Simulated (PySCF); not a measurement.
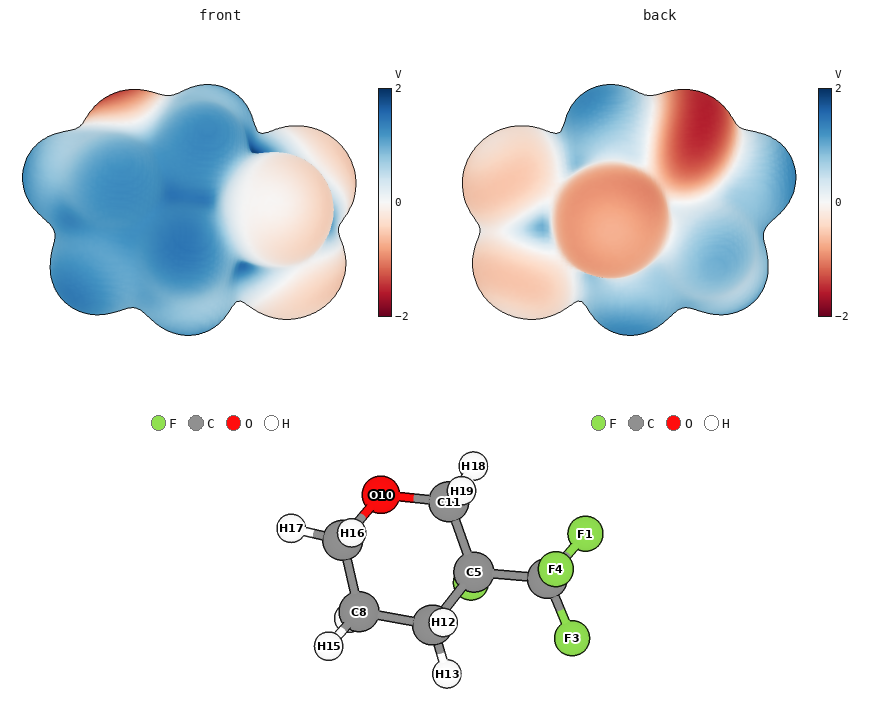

Figure. C$_{6}$H$_{8}$F$_{4}$O. The molecular electrostatic potential painted on the density surface at 0.004 e/bohr³, seen from the front and from behind; the colour scale runs from red (negative) to blue (positive). The bare structure is drawn below in the same view.

Geometry: GFN2-xTB.

Method: PySCF 2.14.0, PBE0/pcSseg-1, SCF density, gas phase, non-relativistic.

| atom | x (Å) | y (Å) | z (Å) |
| --- | --- | --- | --- |
| F | -3.0069 | 0.9315 | -0.1683 |
| C | -2.2114 | -0.1405 | -0.1858 |
| F | -2.8160 | -1.0957 | 0.5244 |
| F | -2.1756 | -0.5723 | -1.4584 |
| C | -0.7952 | 0.1652 | 0.3287 |
| F | -0.9488 | 0.5951 | 1.6334 |
| C | 0.0692 | -1.0963 | 0.3095 |
| C | 1.5105 | -0.7192 | 0.6505 |
| C | 1.9782 | 0.3931 | -0.2869 |
| O | 1.1627 | 1.5401 | -0.1608 |
| C | -0.1669 | 1.2957 | -0.5081 |
| H | 0.0167 | -1.5366 | -0.6886 |
| H | -0.3286 | -1.8132 | 1.0303 |
| H | 1.5539 | -0.3560 | 1.6783 |
| H | 2.1584 | -1.5897 | 0.5561 |
| H | 1.9662 | 0.0387 | -1.3294 |
| H | 2.9854 | 0.7249 | -0.0317 |
| H | -0.7088 | 2.2274 | -0.3293 |
| H | -0.2530 | 1.0173 | -1.5713 |

### Describe the electrostatic potential map.

The most negative region (about −1.5 V) lies over O10, the most positive (about +1.5 V) over the C and H atoms. O10 is a likely acceptor of a hydrogen bond.

Time and hardware: the PBE0/pcSseg-1 NMR shielding run behind this (19 atoms in its input) took 93 s of wall time on one thread of Arm Neoverse N1, with a peak memory of 1.1 GiB. The host was shared, so the time is rough.
